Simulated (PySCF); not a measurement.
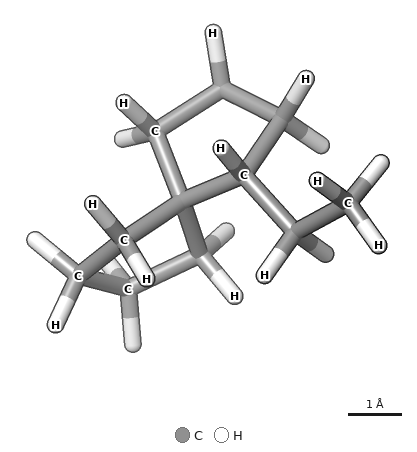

This is the input geometry for a relaxation of C₁₁H₂₀. The picture is a stick view, seen at a tilt.

The start comes from GFN2-xTB. Its atoms were then displaced at random by about 0.01 Å.

These are results of PySCF, PBE0-D3(BJ)/def2-SVP geometry optimisation, gas phase, not measurements.

```xyz
31

C     3.0945    0.2699    1.5008
C     1.5896   -0.0593    1.3627
C     1.0341    0.2642   -0.0348
C     1.6247   -0.6713   -1.1182
C     0.5392   -0.6745   -2.2495
C    -0.6193    0.2012   -1.7274
C    -0.4659    0.1968   -0.1961
C    -1.1441   -1.0224    0.4138
C    -2.6496   -0.6521    0.5025
C    -2.7065    0.8794    0.4699
C    -1.2543    1.3447    0.4668
H     3.6799   -0.3040    0.8240
H     3.3914    0.1210    2.5020
H     3.2243    1.3482    1.2721
H     1.4596   -1.1283    1.5782
H     1.0320    0.5245    2.1189
H     1.3514    1.3047   -0.2746
H     1.6935   -1.6724   -0.6984
H     2.5657   -0.3593   -1.4724
H     0.1767   -1.6754   -2.4429
H     0.9320   -0.2631   -3.1755
H    -0.5025    1.1974   -2.1049
H    -1.5748   -0.1700   -2.0726
H    -0.9917   -1.9288   -0.1676
H    -0.7661   -1.2034    1.4312
H    -3.1214   -1.0472    1.3829
H    -3.1881   -1.0877   -0.3544
H    -3.2418    1.2866    1.3267
H    -3.2041    1.2228   -0.4503
H    -0.9038    1.4956    1.4683
H    -1.1203    2.2881   -0.0687
```

Predict the outcome.

After 7 geometry steps the energy has fallen by 6.64 kcal/mol. H15 moves most after the best rigid fit: 0.14 Å. Largest moves by element: H 0.14 Å, C 0.07 Å. Among the contacts that change: C1–H13 1.055 → 1.101 Å, C1–H12 1.063 → 1.101 Å, C11–H30 1.072 → 1.103 Å, C3–C7 1.510 → 1.541 Å. Bond angles that change, for instance: H12–C1–H13 111.9° → 107.4°, H18–C4–H19 110.3° → 106.3°, C2–C1–H14 107.6° → 111.2°.

Step by step:

```tsv
step	E − E(0), kcal/mol
0	0.00
1	-6.36
2	-6.60
3	-6.62
4	-6.63
5	-6.64
6	-6.64
7	-6.64
```

The structure at the end:

```xyz
31

C     3.0998    0.2804    1.4851
C     1.6065    0.0135    1.3658
C     1.0535    0.2720   -0.0286
C     1.5783   -0.6859   -1.1094
C     0.5226   -0.6751   -2.2343
C    -0.6150    0.2197   -1.7224
C    -0.4778    0.2114   -0.1908
C    -1.1558   -1.0306    0.4126
C    -2.6521   -0.6827    0.4497
C    -2.7219    0.8630    0.4635
C    -1.2637    1.3361    0.4850
H     3.6825   -0.3719    0.8159
H     3.4601    0.1065    2.5107
H     3.3407    1.3226    1.2197
H     1.3996   -1.0319    1.6531
H     1.0667    0.6425    2.0950
H     1.3442    1.3017   -0.3154
H     1.6782   -1.6973   -0.6805
H     2.5792   -0.4007   -1.4667
H     0.1609   -1.6949   -2.4369
H     0.9300   -0.3009   -3.1853
H    -0.4759    1.2538   -2.0804
H    -1.6069   -0.1063   -2.0715
H    -0.9435   -1.9569   -0.1441
H    -0.7844   -1.1829    1.4384
H    -3.1472   -1.1317    1.3240
H    -3.1708   -1.0850   -0.4340
H    -3.2962    1.2516    1.3179
H    -3.2279    1.2318   -0.4421
H    -0.9159    1.4442    1.5265
H    -1.1134    2.3098   -0.0080
```

After the run, drawn alike:

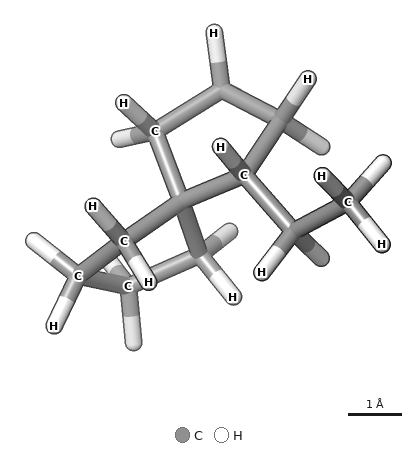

Time and hardware: the PBE0-D3(BJ)/def2-SVP geometry optimisation behind this (31 atoms in its input) needed 2 min on 2 threads of Intel Xeon 6975P-C, with a peak memory of 1.6 GiB. The host was shared with other jobs.
